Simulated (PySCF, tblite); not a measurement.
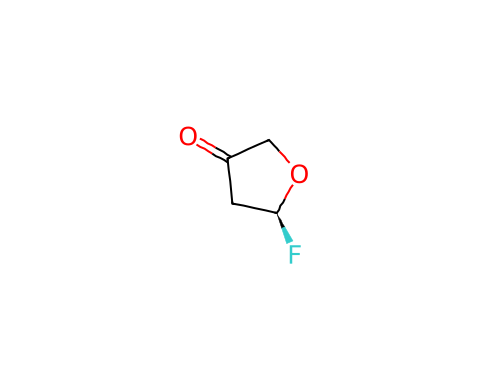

A structural formula.

Write the SMILES.

Answer. O=C1CO[C@@H](F)C1

What is the molecular formula?

Answer. C4H5FO2.

An optimisation with GFN2-xTB gave a structure of which point group?

Answer. C1.

The parts below concern this one geometry. Atoms keep their numbers from picture to picture. Computed geometry: GFN2-xTB optimisation. A GFN2-xTB frequency run at this geometry shows a minimum.

Shape

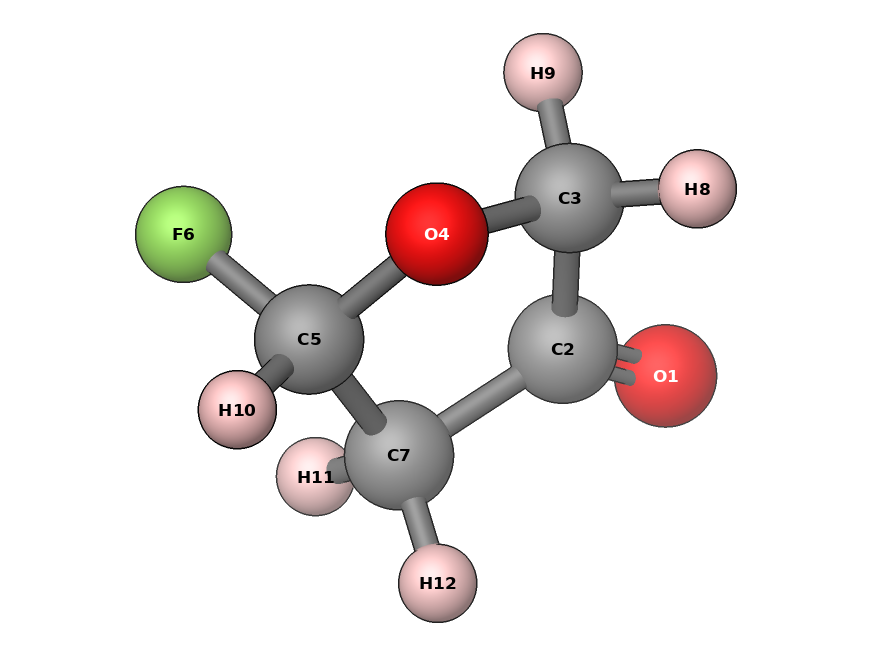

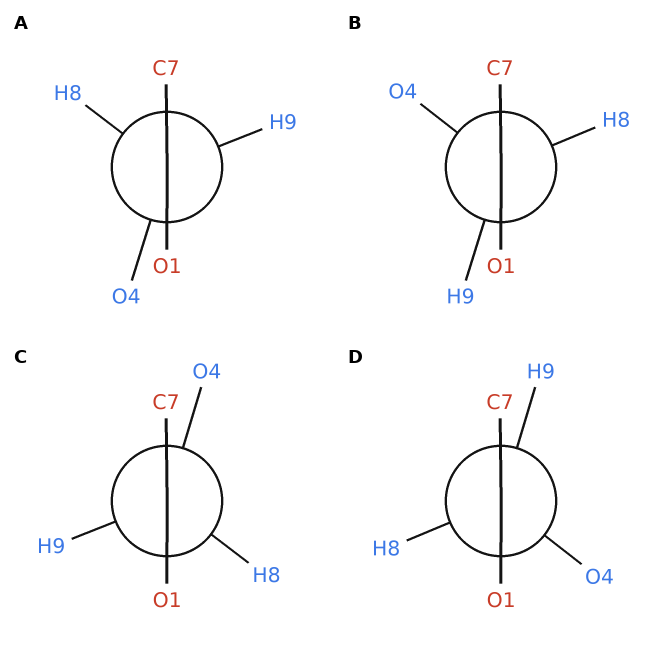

Depth is shown by fading: the farther an atom, the more it takes the colour of the background. Bonds that would overlap in a projection are set slightly apart. A GFN2-xTB frequency run at this geometry shows a minimum.

Which Newman projection shows the view along C2–C3, with C2 in front?

Answer. C. The torsion angle O1–C2–C3–O4 is −172°, antiperiplanar (anti).

Electronic properties

A GFN2-xTB frequency run at this geometry shows a minimum. Properties computed with PBE0/pcSseg-1, gas phase (PySCF 2.14.0).

Estimate the HOMO energy (Kohn–Sham orbital).

Answer. −7.67 eV.

Give the LUMO energy (Kohn–Sham orbital) at this level.

Answer. −1.07 eV.

Give the dipole moment at this level.

Answer. 1.63 D.

Ring current

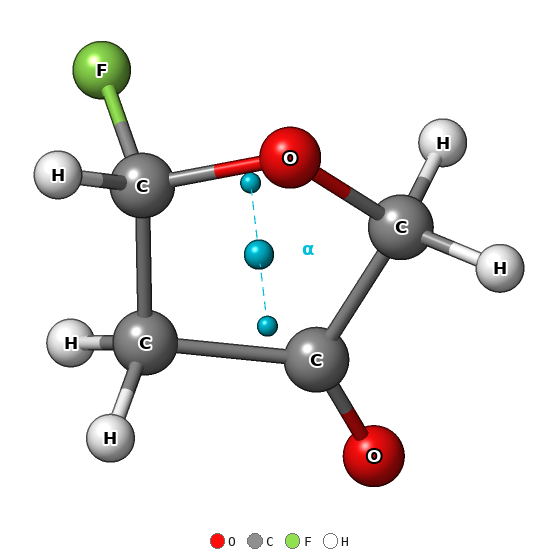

The small points mark where nucleus-independent chemical shifts (NICS) were computed: at the centre of each lettered ring and 1 Å above and below it. A GFN2-xTB frequency run at this geometry shows a minimum. Method: GIAO PBE0/pcSseg-1 NMR shielding, non-relativistic, gas phase (PySCF 2.14.0).

Give NICS(0), NICS(1) and the out-of-plane component NICS(1)zz for each ring (means of the two sides).

| ring | members | NICS(0) | NICS(1) | NICS(1)zz |
| --- | --- | --- | --- | --- |
| α | C4O | 0.5 | −1.7 | −3.5 |

Values in ppm.

What do the values say about the ring currents?

Answer. Ring α: weak, as in a non-aromatic ring. NICS is one index among several.

Spin–spin coupling

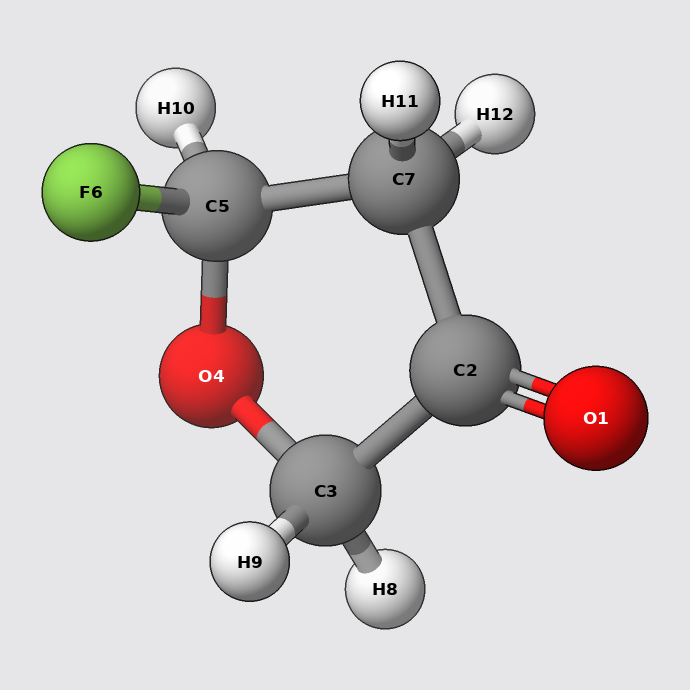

A GFN2-xTB frequency run at this geometry shows a minimum. Properties computed with B3LYP/pcJ-1 indirect spin-spin coupling, non-relativistic, gas phase (PySCF 2.14.0). Isotopes: 13C, 19F, 1H, 17O.

Give the spin–spin coupling constants of these pairs, with the number of bonds between them: C5/F6, O4/F6, F6/C7, F6/H10, C3/F6, F6/H12, F6/H11.

```
   pair  bonds apart  J (Hz)
 C5, F6            1  −273.3
 O4, F6            2   −36.4
 F6, C7            2    28.2
F6, H10            2    66.3
 C3, F6            3    −1.1
F6, H12            3    29.4
F6, H11            3    14.0
```

Density functionals are unreliable for couplings to fluorine, so those rows may be far off.

Charges

The questions are on ESP-fitted charges. A GFN2-xTB frequency run at this geometry shows a minimum. Method: PBE0/pcSseg-1, gas phase (PySCF 2.14.0).

Which atom carries the highest charge (most positive or least negative)?

Answer. C2 (0.68 e).

And the lowest?

Answer. O1 (−0.52 e).

Give the ESP-fitted charges atom by atom.

```json
{"atom": "O1", "value (e)": "−0.52"}
{"atom": "C2", "value (e)": "0.68"}
{"atom": "C3", "value (e)": "−0.18"}
{"atom": "O4", "value (e)": "−0.34"}
{"atom": "C5", "value (e)": "0.34"}
{"atom": "F6", "value (e)": "−0.25"}
{"atom": "C7", "value (e)": "−0.40"}
{"atom": "H8", "value (e)": "0.14"}
{"atom": "H9", "value (e)": "0.14"}
{"atom": "H10", "value (e)": "0.08"}
{"atom": "H11", "value (e)": "0.15"}
{"atom": "H12", "value (e)": "0.14"}
```

Wall time of the runs with 12 atoms in the input: PBE0/pcSseg-1 NMR shielding in PySCF, 12 s; B3LYP/pcJ-1 indirect spin-spin coupling in PySCF, 30 s. They ran on one thread of Arm Neoverse V2. Each time covers all that its run computed. The hosts were shared with other jobs, which can slow a run.
